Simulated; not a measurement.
# Pair distributions of 68SiO₂–32ZnO (mol %) glass

A 68SiO₂–32ZnO (mol %) glass at 2.99 g/cm³. 212 atoms were held at 4000 K as a melt, then quenched to 300 K at 100 K/ps, with the pair potential of Pedone and co-workers (2006). After that cell and atoms were relaxed with PBE, which took the density from 3.05 to 2.99 g/cm³. g(r) compares the number of pairs at each distance with that of a uniform spread of atoms, here smoothed by 0.09 Å.

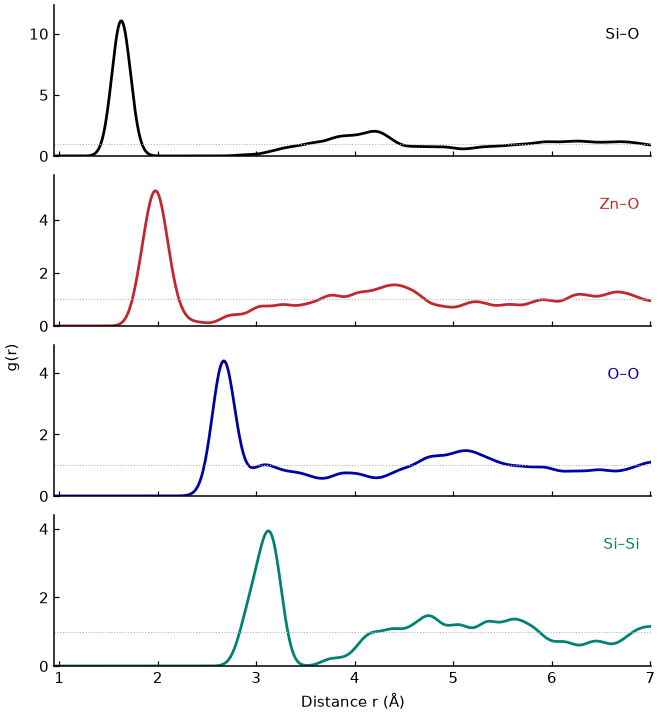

**Which pair of atoms stands closest, and where is its first peak?** Si–O, at 1.63 Å.

**How many O neighbours has a Si atom, and does the number depend on a cutoff?** The Si–O bonds average 1.64 Å, with a spread of 0.03 Å, and no Si–O pair lies between 1.76 and 2.83 Å, so neighbours can be counted without a choice of cutoff: every Si atom has four.

Unless a measurement is named, the values are calculated.

The run (cell relaxation, PBE, Zn25Si54O133, 212 atoms, k-mesh 1×1×1, cutoff 420 eV) took 66 min on 4 threads of Arm Neoverse V1, shared host.
